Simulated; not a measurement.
# Simulated STM of Cu(110)-(1x2) missing row, part 3 of 3

Aim: Tersoff-Hamann images and vacuum spectra of Cu(110)-(1x2) missing row.

Plane-wave DFT, PBE-D3(BJ), built-in PAW (the session's first sound run).

So far, work function, upper face (eV): step 2 (relaxation, PBE D3(BJ)) 4.55; step 3 (images and spectra, PBE D3(BJ)) 4.55; step 4 (another functional: hamiltonian.xc = "lda") 4.91.

## Step 5: Another functional: hamiltonian.xc = "rpbe"

This step: plane-wave DFT, RPBE, built-in PAW; Tersoff-Hamann images, but for the change named below.

The geometry is kept and the functional is RPBE; other changes against the main runs: but for the change named below files and no dispersion term, which doesn't act on the electrons.

input.yaml reads:

```yaml
crystal:
  lattice:
    - [7.22, 0.0, 0.0]
    - [0.0, 2.5526554801, 0.0]
    - [0.0, 0.0, 22.1053109602]
  atoms:
    - { symbol: Cu, position: [0.0, 0.0, 0.384522978] }
    - { symbol: Cu, position: [0.5, 0.0, 0.384522978] }
    - { symbol: Cu, position: [0.25, 0.5, 0.442261489] }
    - { symbol: Cu, position: [0.75, 0.5, 0.442261489] }
    - { symbol: Cu, position: [0.0, 0.0, 0.4977827025] }
    - { symbol: Cu, position: [0.5, 0.0, 0.5009492334] }
    - { symbol: Cu, position: [0.2544770604, 0.5, 0.5562402429] }
    - { symbol: Cu, position: [0.7455229396, 0.5, 0.5562402429] }
    - { symbol: Cu, position: [0.0, 0.0, 0.6072900801] }
kpoints:
  mp_grid: { grid: [8, 24, 1] }
hamiltonian:
  xc: rpbe
scf:
  occupations: { method: fermi_dirac, width: 0.05 }
  convergence: { dr2_threshold: 1.0e-09 }
  n_extra_bands: 20
efield:
  axis: 3
  dipole_correction: true
  ramp_position: 0.97
  ramp_width: 0.06
output:
  band_densities: [{ e_range: [-1.0, 0] }, { e_range: [0, 1.0] }]
  write_potential: true
  write_density: true
  volumetric_format: npy
```

Command:

```console
dft run input.yaml --threads 4 --pin off --max-ram 6144MiB --backend cpu --events-out ev --progress --plain --runs-dir out
```

Numbers of over 12 decimals in the logs are rounded to 6 here.

Log:

```text
[...]
Crystal: 9 atoms, lattice volume = 407.405 Å³
Basis set: ecut = 420 eV, 7981 PW (Γ)
Bands: 106, of which v1, the nominal top of the filled ones, is band 86 counted from 1 (85 counted from 0)
Symmetry: 4 space group operations
[...]
k-points: 65 of 192
[...]
SCF iter   1: F=—  HF=-59670.096681 eV  |F-HF|=—  |Δ(HF+E_count)|=         —  Δρ=5.69e-3  dr2=1.40e-1  ethr=1.77e-3  p=-0.026 e·Å  D=-1.14e-2 V/Å  ΔV_dip=0.25 eV  dr2_dipole=1.14e-2  V_vac-E_F(+/−)=4.38/4.12 eV  ⟨swp⟩=8.7  Hψ=30624  notcnv=0  defer=421
[...]
SCF iter  13: F=-59670.097230 eV  HF=-59670.097230 eV  |F-HF|=5.36e-9  |Δ(HF+E_count)|=   1.30e-8  Δρ=3.81e-7  dr2=3.99e-10  ethr=1.00e-12  p=-0.017 e·Å  D=-7.33e-3 V/Å  ΔV_dip=0.16 eV  dr2_dipole=1.93e-12  V_vac-E_F(+/−)=4.38/4.22 eV  ⟨swp⟩=16.2  Hψ=29040  notcnv=0
SCF 1 converged in 13 iterations: F = -59670.097230 eV  dr2 = 3.99e-10
[...]
SCF converged after 13 iterations
Free energy (F): -59670.097230 eV
[...]
Internal energy: -59670.071546 eV  (E = F + TS)
E sigma→0 (E₀):  -59670.084388 eV
Entropy (-TS):   -0.025683 eV (-2.854 meV/atom)
Fermi energy:    1.269522 eV
Dipole field:    D = -0.007331 V/Å  (p = -0.016505 e·Å, saw-weighted, corrected)
Work function:   Φ+ = 4.3850 eV   Φ− = 4.2229 eV
[...]
--- Band table (eV; the first three rows and the last of 65) ---
  k-point 0: bands = [... 82 lower, -0.2115, -0.1635, -0.0676, -0.0646, 0.3526, 0.5570, 1.6697, 2.1225, ... 16 higher]
  k-point 1: bands = [... 82 lower, -0.2316, -0.1724, -0.1067, 0.0159, 0.4567, 0.6221, 1.7745, 2.1637, ... 16 higher]
  k-point 2: bands = [... 82 lower, -0.2066, -0.1928, -0.1630, 0.1477, 0.6814, 0.7968, 2.0549, 2.2849, ... 16 higher]
  k-point 64: bands = [... 82 lower, 1.4978, 1.5121, 1.5497, 2.9052, 3.0769, 3.3682, 3.5782, 4.5230, ... 16 higher]
--- Band densities, each state counted as filled ---
  window                                       electrons  max residual (eV)  cut levels
  e_range: [-1, 0]                              3.104167             1.9e-6           0
  e_range: [0, 1]                               3.072917             4.8e-4           0
```

Run time: 51 s. Hardware: 4 threads of Intel Xeon 6975P-C (Granite Rapids), shared host; peak memory 3.1 GiB; 3.4 min of CPU time.

This step gave:

- energy at zero smearing: -59670.0844 eV
- work function, upper face: 4.385 eV
- work function, lower face: 4.223 eV
- dipole along the normal: -0.01650 e·Å
- decay constant at -1 V: 1.177 Å⁻¹
- decay constant at +1 V: 1.061 Å⁻¹
- step between the vacuum levels: 0.1621 eV

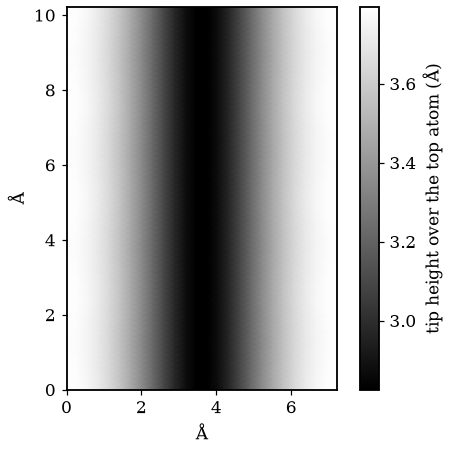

Tip height over the top atom over a1 and a2. Constant current at the density 4.686e-05 e/Å^3, sample bias -1 V. The cell is repeated, with its origin at the lower left corner.

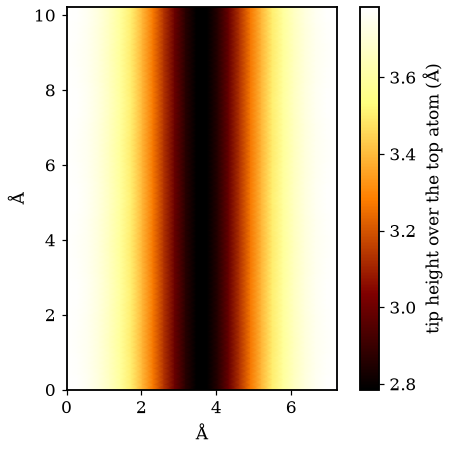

Tip height over the top atom over a1 and a2. Constant current at the density 5.154e-05 e/Å^3, sample bias +1 V. The cell is repeated, with its origin at the lower left corner.

The work function comes to 4.38 eV, -0.17 eV from the first level.

## Step 6: The same run with other settings

This step: plane-wave DFT, PBE-D3(BJ), built-in PAW; Tersoff-Hamann images.

A run with a changed input: it repeats the earlier run that gave the images with kpoints.mp_grid.grid from [8, 24, 1] to [2, 6, 1]; its output block differs too.

Changes to input.yaml since step 5:

```diff
@@ -16,5 +16,6 @@
 kpoints:
-  mp_grid: { grid: [8, 24, 1] }
+  mp_grid: { grid: [2, 6, 1] }
 hamiltonian:
-  xc: rpbe
+  xc: pbe
+  dispersion: d3bj
 scf:
```

Log:

```text
[...]
Crystal: 9 atoms, lattice volume = 407.405 Å³
Basis set: ecut = 420 eV, 7981 PW (Γ)
Bands: 106, of which v1, the nominal top of the filled ones, is band 86 counted from 1 (85 counted from 0)
Symmetry: 4 space group operations
[...]
k-points: 8 of 12
[...]
SCF iter   1: F=—  HF=-59625.985414 eV  |F-HF|=—  |Δ(HF+E_count)|=         —  Δρ=2.51e-3  dr2=1.37e-1  ethr=1.77e-3  p=-0.026 e·Å  D=-1.14e-2 V/Å  ΔV_dip=0.25 eV  dr2_dipole=1.54e-2  V_vac-E_F(+/−)=4.43/4.18 eV  ⟨swp⟩=9.2  Hψ=3886  notcnv=0  defer=57
[...]
SCF iter  17: F=-59625.986770 eV  HF=-59625.986770 eV  |F-HF|=3.56e-9  |Δ(HF+E_count)|=   9.01e-9  Δρ=4.36e-7  dr2=7.45e-10  ethr=1.00e-12  p=-0.017 e·Å  D=-7.50e-3 V/Å  ΔV_dip=0.17 eV  dr2_dipole=6.08e-11  V_vac-E_F(+/−)=4.49/4.32 eV  ⟨swp⟩=18.9  Hψ=3616  notcnv=0
SCF 1 converged in 17 iterations: F = -59625.986770 eV  dr2 = 7.45e-10
[...]
SCF converged after 17 iterations
Free energy (F): -59625.986770 eV
[...]
Internal energy: -59625.934969 eV  (E = F + TS)
E sigma→0 (E₀):  -59625.960870 eV
Entropy (-TS):   -0.051800 eV (-5.756 meV/atom)
Fermi energy:    1.169846 eV
Dipole field:    D = -0.007510 V/Å  (p = -0.016908 e·Å, saw-weighted, corrected)
Work function:   Φ+ = 4.4881 eV   Φ− = 4.3221 eV
[...]
--- Band table (eV; the first three rows and the last of 8) ---
  k-point 0: bands = [... 82 lower, -0.3544, -0.3427, -0.2303, -0.2154, 0.2029, 0.3951, 1.5050, 1.9463, ... 16 higher]
  k-point 1: bands = [... 82 lower, -0.2986, -0.2155, -0.1660, 0.2955, 1.1007, 1.1779, 2.5615, 2.7757, ... 16 higher]
  k-point 2: bands = [... 82 lower, -0.3234, 0.4636, 0.5747, 1.4638, 2.6827, 2.7819, 4.0964, 4.9795, ... 16 higher]
  k-point 7: bands = [... 82 lower, 1.3339, 1.3367, 1.3655, 2.7543, 2.9104, 3.1965, 3.3860, 4.3661, ... 16 higher]
--- Band densities, each state counted as filled ---
  window                                       electrons  max residual (eV)  cut levels
  e_range: [-1, 0]                              3.166667             2.7e-6           0
  e_range: [0, 1]                               3.500000             1.7e-4           0
```

Run time: 6.7 s. Hardware: 4 threads; peak memory 1.2 GiB.

```
                                    quantity  this run  earlier run  difference
              work function, upper face (eV)     4.488        4.554      -0.065
              work function, lower face (eV)     4.322        4.400      -0.078
               dipole along the normal (e·Å)  -0.01691     -0.01565     -0.0013
                decay constant at -1 V (Å⁻¹)     1.211        1.203      0.0076
corrugation at -1 V, setpoint from 3.5 Å (Å)     1.069       0.9770       0.092
                decay constant at +1 V (Å⁻¹)     1.019        1.093      -0.075
corrugation at +1 V, setpoint from 3.5 Å (Å)    0.9535        1.003      -0.049
```

What moves beyond 0.01 in its unit (for the dipole 0.5 % and 5e-5 e·Å, for corrugations under 0.1 Å a tenth of their size): dipole along the normal (-0.00126 e·Å), corrugation at -1 V, setpoint from 3.5 Å (+0.092 Å), work function, lower face (-0.0779 eV), decay constant at +1 V (-0.0746 Å⁻¹) and work function, upper face (-0.0655 eV), among others.

The change shows in the results, which are not taken further.

## Step 7: The same run with other settings

This step: plane-wave DFT, PBE-D3(BJ), built-in PAW; Tersoff-Hamann images, but for the change named below.

Another changed input: it repeats the earlier run that gave the images with scf.occupations.method from fermi_dirac to methfessel_paxton, scf.initial_density.chi_scale to 0.1 and hamiltonian.xc from pbe to rpbe; its output block differs too.

Changes to input.yaml since step 6:

```diff
@@ -16,10 +16,11 @@
 kpoints:
-  mp_grid: { grid: [2, 6, 1] }
+  mp_grid: { grid: [8, 24, 1] }
 hamiltonian:
-  xc: pbe
+  xc: rpbe
   dispersion: d3bj
 scf:
-  occupations: { method: fermi_dirac, width: 0.05 }
+  occupations: { method: methfessel_paxton, width: 0.05 }
   convergence: { dr2_threshold: 1.0e-09 }
   n_extra_bands: 20
+  initial_density: { chi_scale: 0.1 }
 efield:
```

Log:

```text
[...]
Crystal: 9 atoms, lattice volume = 407.405 Å³
Basis set: ecut = 420 eV, 7981 PW (Γ)
Bands: 106, of which v1, the nominal top of the filled ones, is band 86 counted from 1 (85 counted from 0)
Symmetry: 4 space group operations
[...]
k-points: 65 of 192
[...]
SCF iter   1: F=—  HF=-59695.122506 eV  |F-HF|=—  |Δ(HF+E_count)|=         —  Δρ=1.12e-1  dr2=3.25e1  ethr=3.10e-3  p=0.000 e·Å  D=2.21e-4 V/Å  ΔV_dip=-0.00 eV  dr2_dipole=7.16e-3  V_vac-E_F(+/−)=4.29/4.30 eV  ⟨swp⟩=9.2  Hψ=32605  notcnv=0  defer=296
[...]
SCF iter  18: F=-59689.170431 eV  HF=-59689.170431 eV  |F-HF|=1.05e-9  |Δ(HF+E_count)|=   2.50e-9  S|Δr|=    0.00e0  Δρ=3.84e-7  dr2=4.72e-10  ethr=1.00e-12  p=-0.017 e·Å  D=-7.42e-3 V/Å  ΔV_dip=0.16 eV  dr2_dipole=2.71e-11  V_vac-E_F(+/−)=4.39/4.23 eV  ⟨swp⟩=15.8  Hψ=30921  notcnv=0
SCF 1 converged in 18 iterations: F = -59689.170431 eV  dr2 = 4.72e-10
[...]
SCF converged after 18 iterations
Stability not checked: this state was not tested for a lower state beside it, because cold or Methfessel-Paxton smearing, or corrected tetrahedra, fill the levels in a way that the test cannot read (fill_not_monotonic; see scf.lower_state_search)
Free energy (F): -59689.170431 eV
[...]
Internal energy: -59689.170161 eV  (E = F + TS)
E sigma→0 (E₀):  -59689.170364 eV
Entropy (-TS):   -0.000270 eV (-0.030 meV/atom)
Fermi energy:    1.265476 eV
Dipole field:    D = -0.007418 V/Å  (p = -0.016701 e·Å, saw-weighted, corrected)
Work function:   Φ+ = 4.3922 eV   Φ− = 4.2282 eV
[...]
--- Band table (eV; the first three rows and the last of 65) ---
  k-point 0: bands = [... 82 lower, -0.2170, -0.1680, -0.0719, -0.0697, 0.3487, 0.5536, 1.6664, 2.1208, ... 16 higher]
  k-point 1: bands = [... 82 lower, -0.2353, -0.1770, -0.1118, 0.0114, 0.4527, 0.6183, 1.7711, 2.1619, ... 16 higher]
  k-point 2: bands = [... 82 lower, -0.2109, -0.1978, -0.1675, 0.1434, 0.6772, 0.7925, 2.0514, 2.2832, ... 16 higher]
  k-point 64: bands = [... 82 lower, 1.4906, 1.5075, 1.5443, 2.9007, 3.0711, 3.3629, 3.5749, 4.5177, ... 16 higher]
--- Band densities, each state counted as filled ---
  window                                       electrons  max residual (eV)  cut levels
  e_range: [-1, 0]                              3.104167             4.0e-6           0
  e_range: [0, 1]                               3.072917             4.6e-4           0
```

It took 62 s on 4 threads; peak memory 3.1 GiB.

This step gave:

```yaml
energy_at_zero_smearing: -59689.1704 eV
work_function_upper_face: 4.392 eV
work_function_lower_face: 4.228 eV
dipole_along_the_normal: -0.01670 e·Å
decay_constant_at_minus_1_v: 1.178 Å⁻¹
decay_constant_at_plus_1_v: 1.062 Å⁻¹
step_between_the_vacuum_levels: 0.1640 eV
```

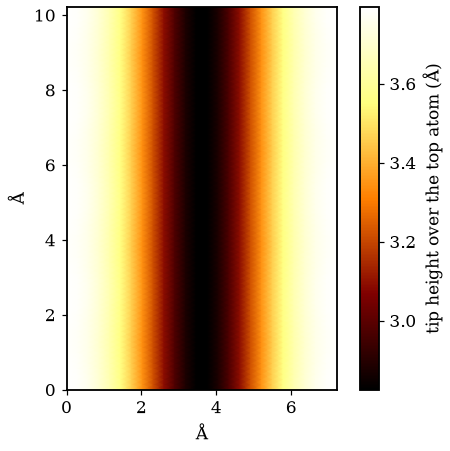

Tip height over the top atom over a1 and a2. Constant current at the density 4.664e-05 e/Å^3, sample bias -1 V. The cell is repeated, with its origin at the lower left corner.

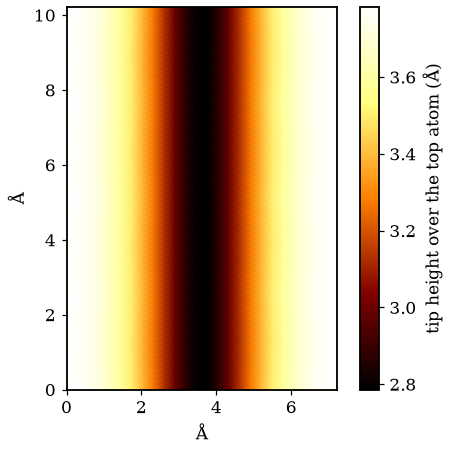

Tip height over the top atom over a1 and a2. Constant current at the density 5.132e-05 e/Å^3, sample bias +1 V. The cell is repeated, with its origin at the lower left corner.

```
                                    quantity  this run  earlier run  difference
              work function, upper face (eV)     4.392        4.554       -0.16
              work function, lower face (eV)     4.228        4.400       -0.17
               dipole along the normal (e·Å)  -0.01670     -0.01565     -0.0011
                decay constant at -1 V (Å⁻¹)     1.178        1.203      -0.026
corrugation at -1 V, setpoint from 3.5 Å (Å)    0.9755       0.9770     -0.0015
                decay constant at +1 V (Å⁻¹)     1.062        1.093      -0.031
corrugation at +1 V, setpoint from 3.5 Å (Å)     1.008        1.003      0.0052
```

What moves beyond 0.01 in its unit (for the dipole 0.5 % and 5e-5 e·Å, for corrugations under 0.1 Å a tenth of their size): work function, lower face (-0.172 eV), work function, upper face (-0.161 eV), dipole along the normal (-0.00105 e·Å), decay constant at +1 V (-0.0313 Å⁻¹) and decay constant at -1 V (-0.0255 Å⁻¹).

## Step 8: Summary of results

| Item | Value |
| --- | --- |
| work function | 4.55 eV |
| filled states, sample bias -0.3 V, setpoint the mean density at 3.5 Å | corrugation 0.76 Å, highest over Cu |
| filled states, sample bias -1 V, setpoint the mean density at 3.5 Å | corrugation 0.98 Å, highest over Cu |
| filled states, sample bias -2 V, setpoint the mean density at 3.5 Å | corrugation 1.0 Å, highest over Cu |
| empty states, sample bias +0.3 V, setpoint the mean density at 3.5 Å | corrugation 0.74 Å, highest over Cu |
| empty states, sample bias +1 V, setpoint the mean density at 3.5 Å | corrugation 1.0 Å, highest over Cu |
| empty states, sample bias +2 V, setpoint the mean density at 3.5 Å | corrugation 1.4 Å, highest over Cu |

In words: The bright spots lie over Cu in the filled states and over Cu in the empty states, with corrugations from 0.74 to 1.4 Å. Between 3 and 5 Å the density falls as exp(−2κz) with κ from 0.97 to 1.24 Å⁻¹, so the current drops by a factor of 6.9 to 12 per ångström. The Tersoff-Hamann model takes an s-wave tip and leaves out forces between tip and sample. The in-plane cell was held at the value typed in, not relaxed.

[Logs are printed without paths, hosts, clocks, repeated set-up lines and the standing remarks that a program may print on its own settings, such as how far it seeks lower states.]

[Hosts, paths, dates, database ids (printed as entryN), source tags and the programs' standing remarks are cut or masked in the printed files.]
